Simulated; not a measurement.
# C5H12O (1-pentanol) at HF/6-31G(d) (spherical functions)

What is the vertical ionisation energy of C5H12O (1-pentanol) at HF/6-31G* (spherical functions)? 

The results are computed with an electronic-structure code.

42 further runs of the same task are left out: 42 set aside as unsound or not needed. Runs told in other sessions of the task aren't counted.

### Step 1. Starting point

C5H12O has 18 atoms, charge 0, and is taken as a singlet. SMILES: `CCCCCO`. The shape is that of a PBE0-D4/def2-TZVP optimisation. This is one conformer, not always the lowest.

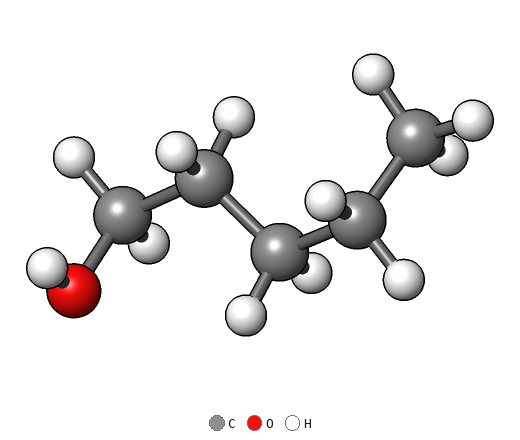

Viewed from a chosen angle; carbon grey, oxygen red, hydrogen white.

### Step 2. The energy at HF/6-31G(d) (spherical functions)

Input file in.yaml:

```yaml
crystal:
  periodic: [false, false, false]
  atoms:
    - symbol: C
      position_ang: [0.257070, -1.665810, 1.719650]
    - symbol: C
      position_ang: [0.588090, -0.190830, 1.557800]
    - symbol: C
      position_ang: [-0.228170, 0.516080, 0.484160]
    - symbol: C
      position_ang: [0.009850, -0.004720, -0.924300]
    - symbol: C
      position_ang: [-0.700970, 0.806760, -1.991060]
    - symbol: O
      position_ang: [-0.283520, 2.156820, -2.040060]
    - symbol: H
      position_ang: [0.823830, -2.111450, 2.540380]
    - symbol: H
      position_ang: [-0.806160, -1.806530, 1.936360]
    - symbol: H
      position_ang: [0.487770, -2.236820, 0.817100]
    - symbol: H
      position_ang: [0.428760, 0.319330, 2.513390]
    - symbol: H
      position_ang: [1.655030, -0.078060, 1.330270]
    - symbol: H
      position_ang: [-0.003510, 1.586420, 0.501470]
    - symbol: H
      position_ang: [-1.295920, 0.425180, 0.721560]
    - symbol: H
      position_ang: [1.088230, -0.010360, -1.138480]
    - symbol: H
      position_ang: [-0.320600, -1.045420, -1.013480]
    - symbol: H
      position_ang: [-0.576870, 0.326450, -2.971460]
    - symbol: H
      position_ang: [-1.773970, 0.840750, -1.781320]
    - symbol: H
      position_ang: [0.651100, 2.172200, -2.262000]
basis:
  gaussian: {orbitals: 6-31G_st_-spherical.json}
total_charge: 0
hamiltonian: {xc: hf}
accuracy: high
output: {orbitals: {seedname: orbitals}}
```

The basis set 6-31G* is read from a file made from the Basis Set Exchange's data (not shown).

Run with:

```bash
$ dft run in.yaml --threads 1 --pin off --max-ram 3480MiB --events-out events.jsonl --progress --plain --runs-dir runs
```

Log:

```text
Warning: RAYON_NUM_THREADS=1 ignored (pool sized by the plan → 1); use --threads N
Functional definition: HF
  name "HF"
  exchange = exact_x
  correlation = 0
2820 factors; integrals over basis functions are off by at most 8.7e-9 eV
mean field evaluation 1: about -7375.4113 eV, gradient 3.7e1 eV
mean field evaluation 2: about -7375.4105 eV, gradient 3.7e1 eV
mean field evaluation 4: about -7379.0133 eV, gradient 4.4e0 eV
mean field evaluation 8: about -7379.0625 eV, gradient 9.7e-5 eV
mean field -7379.06254804 eV, -271.1755469323 hartree, gradient 1.4e-8 eV, S^2 0.000000; 0 other end points of the search recorded, 0 dependent functions left out
reference -7379.06254804 eV, -271.1755469323 hartree; 25, 25 occupied and 83, 83 virtual orbitals, 2820 factors
Total energy: -7379.06254804 eV, -271.1755469323 hartree
```

Run time: 5.7 s. Hardware: 1 thread of Arm Neoverse V2, shared host; peak memory 0.39 GiB.

### Step 3. The doublet cation

Input file input.yaml:

```yaml
crystal:
  periodic: [false, false, false]
  atoms:
    - symbol: C
      position_ang: [0.257070, -1.665810, 1.719650]
    - symbol: C
      position_ang: [0.588090, -0.190830, 1.557800]
    - symbol: C
      position_ang: [-0.228170, 0.516080, 0.484160]
    - symbol: C
      position_ang: [0.009850, -0.004720, -0.924300]
    - symbol: C
      position_ang: [-0.700970, 0.806760, -1.991060]
    - symbol: O
      position_ang: [-0.283520, 2.156820, -2.040060]
    - symbol: H
      position_ang: [0.823830, -2.111450, 2.540380]
    - symbol: H
      position_ang: [-0.806160, -1.806530, 1.936360]
    - symbol: H
      position_ang: [0.487770, -2.236820, 0.817100]
    - symbol: H
      position_ang: [0.428760, 0.319330, 2.513390]
    - symbol: H
      position_ang: [1.655030, -0.078060, 1.330270]
    - symbol: H
      position_ang: [-0.003510, 1.586420, 0.501470]
    - symbol: H
      position_ang: [-1.295920, 0.425180, 0.721560]
    - symbol: H
      position_ang: [1.088230, -0.010360, -1.138480]
    - symbol: H
      position_ang: [-0.320600, -1.045420, -1.013480]
    - symbol: H
      position_ang: [-0.576870, 0.326450, -2.971460]
    - symbol: H
      position_ang: [-1.773970, 0.840750, -1.781320]
    - symbol: H
      position_ang: [0.651100, 2.172200, -2.262000]
basis:
  gaussian: {orbitals: 6-31G_st_-spherical.json}
total_charge: 1
magnetization: {spin_polarized: true, initial_magnetization: 1}
hamiltonian: {xc: hf}
accuracy: high
output: {orbitals: {seedname: orbitals}}
```

The basis set 6-31G* is read from a file made from the Basis Set Exchange's data (not shown).

Run with:

```bash
$ dft run input.yaml --threads 1 --pin off --max-ram 3480MiB --events-out events.jsonl --progress --plain --runs-dir runs
```

Log:

```text
Warning: RAYON_NUM_THREADS=1 ignored (pool sized by the plan → 1); use --threads N
[... 4 set-up lines as earlier in the session ...]
2819 factors; integrals over basis functions are off by at most 8.7e-9 eV
mean field evaluation 1: about -7363.0008 eV, gradient 3.1e1 eV
mean field evaluation 2: about -7363.0005 eV, gradient 3.1e1 eV
mean field evaluation 4: about -7368.1884 eV, gradient 3.9e0 eV
mean field evaluation 8: about -7368.7668 eV, gradient 2.7e0 eV
mean field evaluation 16: about -7369.7700 eV, gradient 5.6e-5 eV
mean field evaluation 32: about -7367.9156 eV, gradient 1.3e0 eV
mean field evaluation 64: about -7367.8488 eV, gradient 9.8e-1 eV
mean field evaluation 96: about -7368.3470 eV, gradient 1.9e0 eV
mean field -7369.76997026 eV, -270.8340509974 hartree, gradient 2.9e-8 eV, S^2 0.761588; 1 other end points of the search recorded, 0 dependent functions left out
reference -7369.76997026 eV, -270.8340509974 hartree; 25, 24 occupied and 83, 84 virtual orbitals, 2819 factors
Total energy: -7369.76997026 eV, -270.8340509974 hartree
```

Run time: 13 s. Hardware: 1 thread of Arm Neoverse V2, shared host; peak memory 0.5 GiB.

### Step 4. What came out

At HF/6-31G* (spherical functions):

```
                                          quantity          value
                      singlet C5H12O: total energy  -271.17555 Eh
                       singlet C5H12O: HOMO energy      -11.61 eV
                       singlet C5H12O: LUMO energy        5.98 eV
                     singlet C5H12O: HOMO–LUMO gap       17.59 eV
                      doublet cation: total energy  -270.83405 Eh
doublet cation: HOMO energy (highest over α and β)      -16.32 eV
 doublet cation: LUMO energy (lowest over α and β)       -6.66 eV
                              doublet cation: ⟨S²⟩          0.762
vertical ionisation energy (to the doublet cation)       9.293 eV
```

In words: The vertical ionisation energy comes to 9.29 eV (897 kJ/mol). The negative HOMO energy of the first species, 11.61 eV, lies 2.32 eV above that difference.
